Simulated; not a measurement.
# CH3BBrCl: rigid scan of one bond length in Python

How does the energy of CH3BBrCl change as one bond is stretched? Wanted for CH3BBrCl: a rigid scan of one bond length.

Program: the Python package of the program. Level of theory: B3LYP/def2-SVP. These are calculated values, not measurements.

### Step 1. The structure

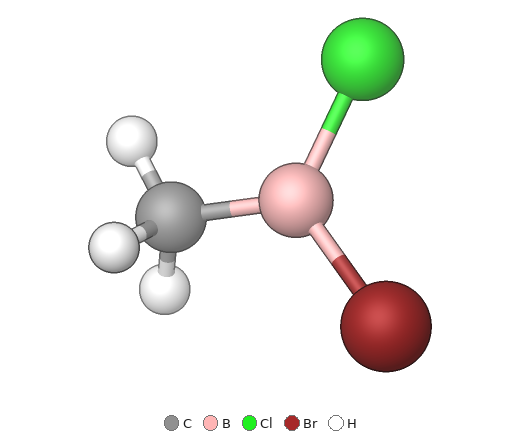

The starting structure, viewed from a chosen angle; carbon grey, boron pink, chlorine green, bromine red, hydrogen white.

No structure file is read: the coordinates are typed or built in the script.

### Step 2. Script

Contents of ch3bbrcl_scan.py:

```python
# -*- coding: utf-8 -*-
import dft
import numpy as np

mol = (
    dft.Crystal.molecule()
    .atom('C', (0.0731, 0.7441, 0.0335))
    .atom('B', (-0.0118, -0.8003, -0.0012))
    .atom('Cl', (1.1283, -1.7668, 1.0307))
    .atom('Br', (-1.2491, -1.7406, -1.1703))
    .atom('H', (0.8129, 1.1361, 0.7023))
    .atom('H', (0.2424, 1.1836, -0.9993))
    .atom('H', (-0.9345, 1.176, 0.3585))
)

symbols = [site.symbol for site in mol.cartesian_sites]
start = np.array([site.position_ang for site in mol.cartesian_sites])
axis = (start[2] - start[1]) / np.linalg.norm(start[2] - start[1])
moving = [2]
lengths, energies = [1.598, 1.671, 1.744, 1.816, 1.889, 1.962, 2.034, 2.143], []
for length in lengths:
    xyz = start.copy()
    xyz[moving] += (length - np.linalg.norm(start[2] - start[1])) * axis
    point = dft.Crystal.molecule()
    for symbol, place in zip(symbols, xyz):
        point = point.atom(symbol, place.tolist())
    calc = (
        point.calculation()
        .basis(gaussian='def2-SVP')
        .functional('b3lyp')
    )
    report = calc.run().report
    energies.append(report['free_energy_ev'])
    print(f'r = {length:6.3f} A  E = {energies[-1]:.5f} eV  <S^2> = {abs(report["mean_field"]["state"]["spin_squared"]):.3f}')

fit = np.polynomial.Polynomial.fit(lengths, np.array(energies) - min(energies), 4).convert()
roots = [r.real for r in fit.deriv().roots() if abs(r.imag) < 1e-9 and fit.deriv(2)(r.real) > 0]
r_e = min(roots, key=lambda r: abs(r - lengths[int(np.argmin(energies))]))
print(f'minimum of the fit at {r_e:.4f} A, force constant {fit.deriv(2)(r_e):.2f} eV/A^2')
```

### Step 3. The calls as engine input

The package turns the script's settings into the engine's input (first run):

```yaml
crystal:
  periodic: [false, false, false]
  atoms:
    - { symbol: C, position_ang: [0.0731, 0.7441, 0.0335] }
    - { symbol: B, position_ang: [-0.0118, -0.8003, -0.0012] }
    - { symbol: Cl, position_ang: [0.9912991045151872, -1.6506598671291364, 0.9067010314439273] }
    - { symbol: Br, position_ang: [-1.2491, -1.7406, -1.1703] }
    - { symbol: H, position_ang: [0.8129, 1.1361, 0.7023] }
    - { symbol: H, position_ang: [0.2424, 1.1836, -0.9993] }
    - { symbol: H, position_ang: [-0.9345, 1.176, 0.3585] }
basis:
  gaussian:
    orbitals: def2-SVP
hamiltonian:
  xc: b3lyp
```

### Step 4. The run

Command:

```console
python ch3bbrcl_scan.py
```

The program printed:

```text
r =  1.598 A  E = -84320.72878 eV  <S^2> = 0.000
r =  1.671 A  E = -84321.02119 eV  <S^2> = 0.000
r =  1.744 A  E = -84321.12727 eV  <S^2> = 0.000
r =  1.816 A  E = -84321.10353 eV  <S^2> = 0.000
r =  1.889 A  E = -84320.98921 eV  <S^2> = 0.000
r =  1.962 A  E = -84320.81308 eV  <S^2> = 0.000
r =  2.034 A  E = -84320.59948 eV  <S^2> = 0.000
r =  2.143 A  E = -84320.23252 eV  <S^2> = 0.000
minimum of the fit at 1.7637 A, force constant 22.51 eV/A^2
```

It took 24 s on 1 thread of Arm Neoverse V1, shared host; peak memory 0.26 GiB.

### Step 5. Inputs of later runs

The engine's inputs for some of the other runs:

Run 3, against run 1:

```diff
@@ -6 +6 @@
-    - { symbol: Cl, position_ang: [0.9912991045151872, -1.6506598671291364, 0.9067010314439273] }
+    - { symbol: Cl, position_ang: [1.082946456992795, -1.7283523205714728, 0.9896506876334225] }
```

Run 4, against run 1:

```diff
@@ -6 +6 @@
-    - { symbol: Cl, position_ang: [0.9912991045151872, -1.6506598671291364, 0.9067010314439273] }
+    - { symbol: Cl, position_ang: [1.1281424116392866, -1.7666664072005704, 1.030557367398105] }
```

Run 7, against run 1:

```diff
@@ -6 +6 @@
-    - { symbol: Cl, position_ang: [0.9912991045151872, -1.6506598671291364, 0.9067010314439273] }
+    - { symbol: Cl, position_ang: [1.2649857187633857, -1.8826729472720043, 1.1544137033522828] }
```

### Step 6. The runs side by side

From the records of these 8 runs:

```tsv
run	distance (Å)	energy from run 3 (eV)	SCF cycles	CPU time (s)
1	1.60	0.3985	17	3.1
2	1.67	0.1061	16	3
3	1.74	0.0000	16	3
4	1.82	0.0237	16	3
5	1.89	0.1381	16	3
6	1.96	0.3142	17	3
7	2.03	0.5278	17	3
8	2.14	0.8947	17	3
```

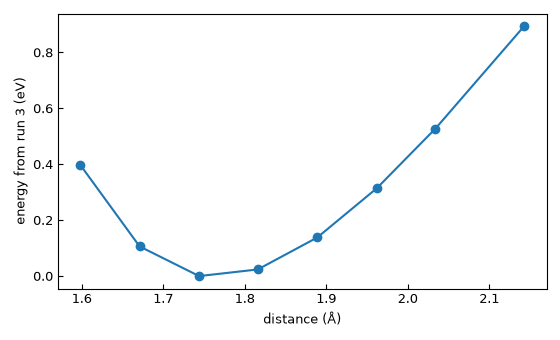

Energy against distance; lines join the points.

### Step 7. Outcome

| quantity | value |
| --- | --- |
| bond length at the fit's minimum | 1.7637 Å |
| runs compared | 8 |
| range of energy | 0.895 eV |
| lowest point, distance (Å) | 1.74 |

**Reading.** The curve has its lowest point inside the range, at 1.74. The ends stand 0.398 and 0.895 eV above it. The distance scanned is the script's pair 1, 2. What to keep in mind:
- The rest of the molecule is held rigid at a force-field or estimated start geometry, and the basis set is modest; single-reference methods fail as a bond breaks.
- b3lyp holds the VWN-RPA fit, as in Gaussian; the form of ORCA and Turbomole is b3lyp5.
- The orbitals are restricted, so S² is zero by construction.
